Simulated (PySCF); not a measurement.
# C2H6F2OSi3 (SMILES C=C(F)[Si]1(F)[SiH2]O[SiH2]1): what the fields show

```yaml
atoms:
  - { symbol: C, position_ang: [2.9134, -0.5577, 0.3180] }
  - { symbol: C, position_ang: [1.6103, -0.7810, 0.2896] }
  - { symbol: F, position_ang: [1.1590, -2.0363, 0.5713] }
  - { symbol: Si, position_ang: [0.2216, 0.4474, -0.0998] }
  - { symbol: F, position_ang: [1.0948, 1.8083, -0.3758] }
  - { symbol: Si, position_ang: [-1.7256, 0.6505, 1.1954] }
  - { symbol: O, position_ang: [-2.5043, 0.2584, -0.2213] }
  - { symbol: Si, position_ang: [-1.5568, -0.0212, -1.5592] }
  - { symbol: H, position_ang: [3.2875, 0.4238, 0.0996] }
  - { symbol: H, position_ang: [3.6268, -1.3296, 0.5546] }
  - { symbol: H, position_ang: [-2.2365, 1.9591, 1.5950] }
  - { symbol: H, position_ang: [-2.0830, -0.3757, 2.1693] }
  - { symbol: H, position_ang: [-1.9808, 0.9434, -2.5706] }
  - { symbol: H, position_ang: [-1.8271, -1.3898, -1.9882] }
```

Geometry: GFN2-xTB.

The calculation used PySCF 2.14.0, PBE0/pcSseg-1, SCF density, gas phase, non-relativistic.

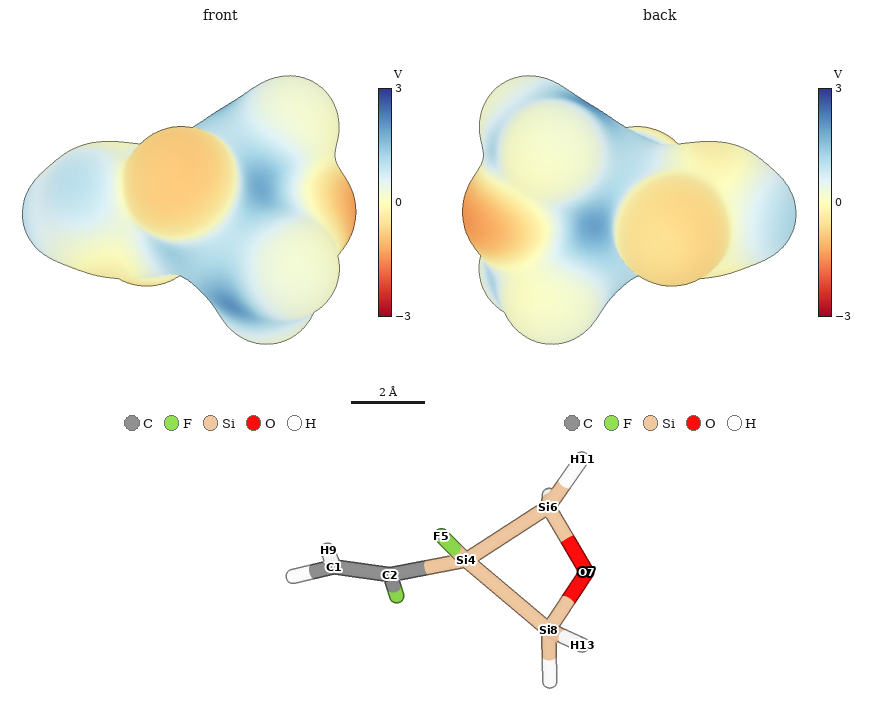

Figure 1. The electrostatic potential painted on the density surface at 0.002 e/bohr³, seen from the front and from behind; red is negative and blue positive. The bare structure is drawn below in the same view.

Where is the surface potential most negative and most positive?

The most negative region (about −1.3 V) lies over O7, the most positive (about +2.0 V) over Si4, Si6 and Si8. O7 is a likely acceptor of a hydrogen bond.

What dipole moment does the calculation give?

Its dipole moment is 1.15 D.

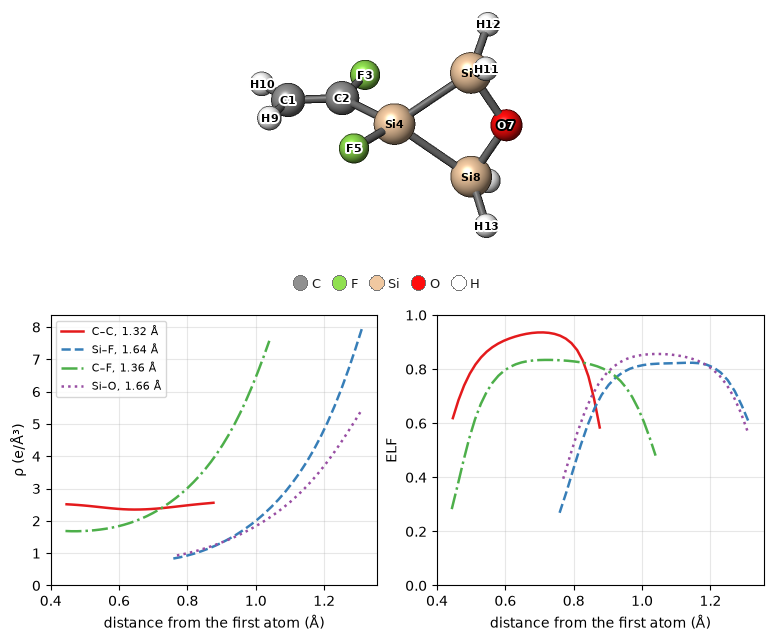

Figure 2. Total electron density and electron localisation function along straight lines between neighbouring atoms. The curves leave out the atomic cores. The structure is drawn too.

Compare the contacts.

C–C (1.32 Å): ρ is about 2.4 e/Å³ halfway; the ELF peaks at about 0.95 between the atoms: a short, multiple covalent bond.
Si–F (1.64 Å): ρ at the midpoint is about 0.99 e/Å³; the ELF peaks at about 0.80 in the valence shell of F, 0.5 Å from its nucleus, and is about 0.50 at the midpoint.
C–F (1.36 Å): the density is about 2.1 e/Å³ at the midpoint, with its minimum of 1.7 e/Å³ about 0.5 Å from C; the ELF peaks at about 0.85 between the atoms, as expected for a polar covalent bond.
Si–O (1.66 Å): the density is about 1.1 e/Å³ at the midpoint; the ELF peaks at about 0.85 between the atoms: a polar covalent bond.

The PBE0/pcSseg-1 NMR shielding run behind this (14 atoms in its input) took 63 s (wall time) on one thread of Arm Neoverse N1, with a peak memory of 0.84 GiB. The host was shared with other jobs, which can slow a run.
